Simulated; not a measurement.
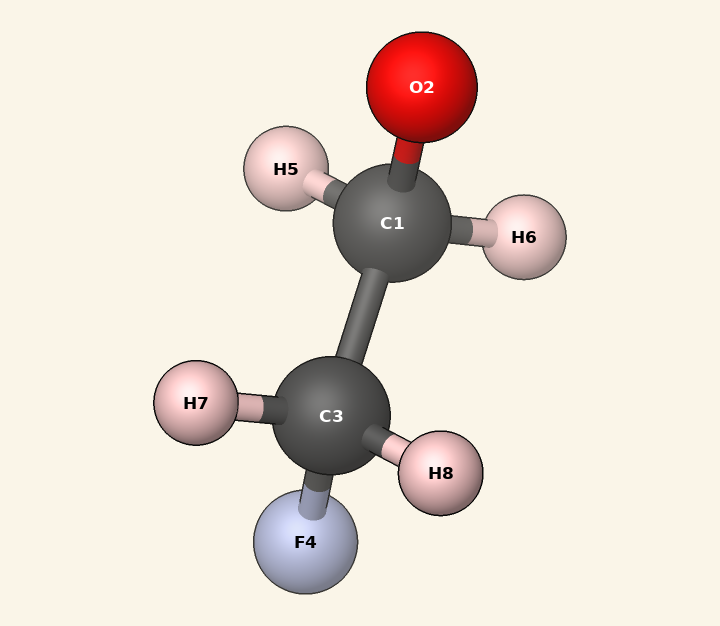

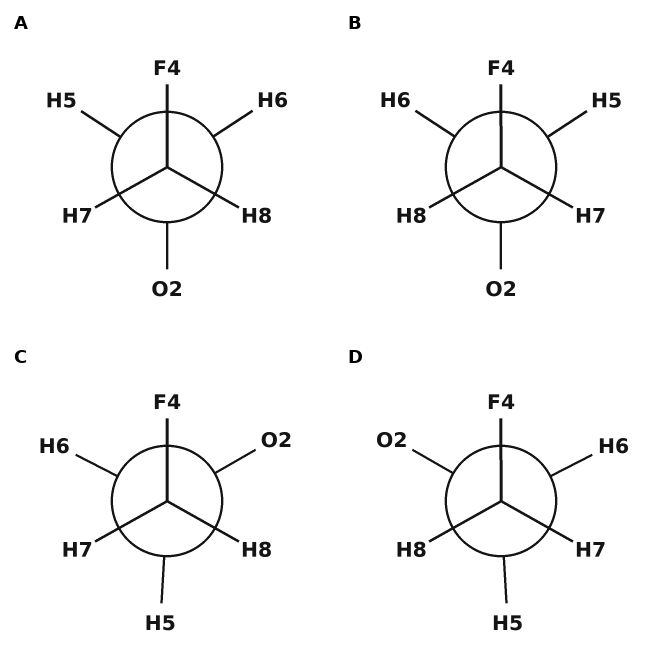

Atoms fade into the background with distance from the viewer. Bonds that would overlap in a projection are set slightly apart. The species is neutral and a spin doublet. Computed geometry: PBE0-D4/def2-TZVP optimisation.

### Which Newman projection shows the view along C3–C1, with C3 in front?

B. The torsion angle F4–C3–C1–O2 is 180°, antiperiplanar (anti).

Cost: the PBE0-D4/def2-TZVP run behind this (8 atoms in its input) needed 62 s of wall time on 4 threads (processor not recorded). The program was a development build.
